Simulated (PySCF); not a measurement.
# NMR shielding calculation, with input and output: C2H5NOSi

The run: NMR shielding calculation of C2H5NOSi. Method and program: GIAO B97-2/pcSseg-2 NMR shielding, non-relativistic, gas phase (PySCF 2.14.0).

The geometry comes from this level: PBE0-D3(BJ)/def2-SVP. Figures and captions count atoms from 1; the log counts them from 0 in places.

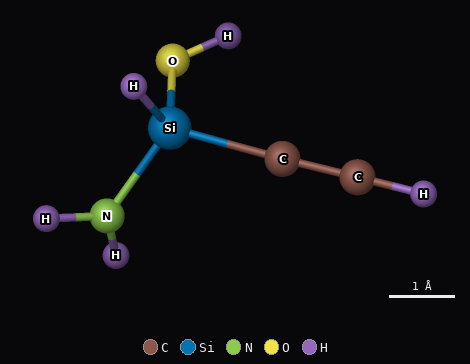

**Figure 1.** The input geometry (ball-and-stick view, seen at a tilt).

Input file
```
{"job": {"kind": "nmr", "xc": "B97-2", "basis": "pcSseg-2", "pop": false}, "charge": 0, "multiplicity": 1}
C      2.295419     0.938166    -0.380365
C      1.191622     0.541876    -0.052791
Si    -0.495682    -0.010984     0.446817
N     -0.797191    -1.614177    -0.053210
O     -1.541471     1.086334    -0.245257
H      3.275084     1.279794    -0.664781
H     -0.603737    -0.014970     1.929508
H     -0.815146    -1.895314    -1.025715
H     -1.321538    -2.244780     0.539511
H     -1.137780     1.915705    -0.518559
```

The first line tells a small driver script what to run in PySCF; the rest is the geometry in Å.

Hardware: 1 CPU thread, shared host.

Launch command:
```bash
OMP_NUM_THREADS=1 python <driver script> task.json out
```

What the program printed
```
coarse grid: 9048 points
cycle   1  E = -498.5998531052  dE =  4.824e-01  |g| = 8.817e-01  |ddm| = 2.541e+00
cycle   2  E = -498.3866610729  dE =  2.132e-01  |g| = 1.355e+00  |ddm| = 1.814e+00
cycle   3  E = -498.7417575290  dE = -3.551e-01  |g| = 1.683e-01  |ddm| = 1.221e+00
cycle   4  E = -498.7471573978  dE = -5.400e-03  |g| = 7.503e-02  |ddm| = 2.034e-01
cycle   5  E = -498.7480606301  dE = -9.032e-04  |g| = 4.372e-02  |ddm| = 7.132e-02
cycle   6  E = -498.7485303948  dE = -4.698e-04  |g| = 7.461e-03  |ddm| = 4.121e-02
cycle   7  E = -498.7485418394  dE = -1.144e-05  |g| = 2.625e-03  |ddm| = 6.269e-03
cycle   8  E = -498.7485432787  dE = -1.439e-06  |g| = 4.629e-04  |ddm| = 2.922e-03
final grid: 83408 points
cycle   9  E = -498.7511030014  dE = -6.773e-05  |g| = 3.365e-03  |ddm| = 7.865e-02
cycle  10  E = -498.7511030792  dE = -7.774e-08  |g| = 2.112e-03  |ddm| = 3.701e-03
cycle  11  E = -498.7511033101  dE = -2.310e-07  |g| = 1.597e-03  |ddm| = 2.500e-03
cycle  12  E = -498.7511038843  dE = -5.742e-07  |g| = 3.951e-04  |ddm| = 1.193e-03
cycle  13  E = -498.7511039196  dE = -3.528e-08  |g| = 1.447e-04  |ddm| = 4.069e-04
cycle  14  E = -498.7511039236  dE = -3.961e-09  |g| = 3.540e-05  |ddm| = 1.095e-04
cycle  15  E = -498.7511039238  dE = -2.808e-10  |g| = 3.811e-06  |ddm| = 4.066e-05
```

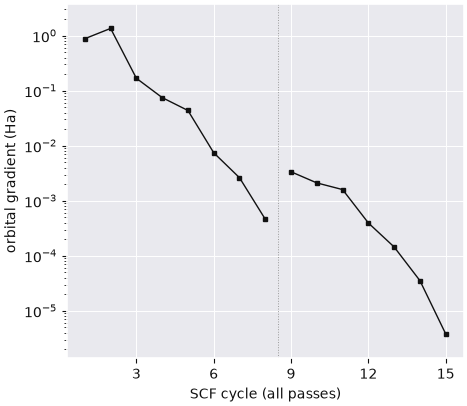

**Figure 2.** Convergence of the self-consistent field: orbital gradient against the SCF cycle. The dotted line marks the change from a coarse to the final integration grid. The first 8 cycles use a coarse grid, the final grid takes over at cycle 9, and the field converges after 15 cycles in all.

```
converged SCF energy = -498.7511039238

GIAO shielding tensors (ppm)
atom      isotropic    diamagn.    paramagn.     s11        s22        s33       span
  0 C       87.078     265.238    -178.161      1.981     11.538    247.714    245.732
  1 C       93.685     257.239    -163.554     -9.525     -0.007    290.586    300.111
  2 Si     399.474     875.619    -476.145    351.628    414.686    432.108     80.480
  3 N      228.223     317.453     -89.230    200.092    223.300    261.277     61.185
  4 O      260.823     386.935    -126.112    214.018    266.902    301.549     87.531
  5 H       29.295      32.089      -2.793     24.500     24.555     38.831     14.330
  6 H       26.683      29.426      -2.743     23.902     24.535     31.612      7.710
  7 H       30.307      31.104      -0.796     24.304     26.293     40.325     16.020
  8 H       29.999      29.925       0.074     24.232     25.546     40.220     15.989
  9 H       29.946      31.749      -1.804     22.626     25.692     41.520     18.894
```

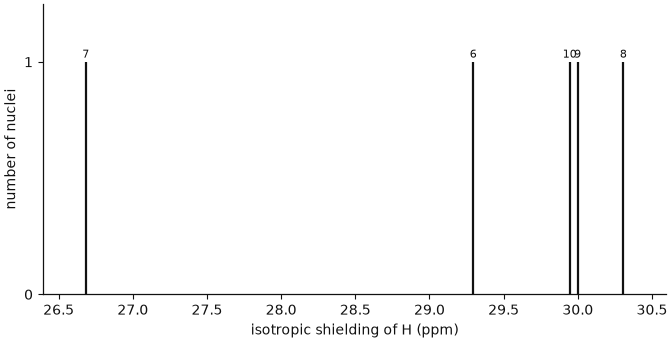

**Figure 3.** Isotropic shieldings of the hydrogen nuclei in this fixed geometry, labelled by atom number; shielding grows to the right, so chemical shift grows to the left. The least shielded is H7 (26.7 ppm), the most shielded H8 (30.3 ppm).

Results in brief

```tsv
quantity	value
outcome	converged
total energy	−498.751104 hartree
HOMO	−7.47 eV
LUMO	−0.25 eV
dipole moment	0.98 D
isotropic shielding, C	87.1 to 93.7 ppm
isotropic shielding, Si	399.5 ppm
isotropic shielding, N	228.2 ppm
isotropic shielding, O	260.8 ppm
isotropic shielding, H	26.7 to 30.3 ppm
wall time	26 s
peak memory	0.98 GiB
```

Hardware used: one thread of Arm Neoverse V1. The machine was shared with other jobs.
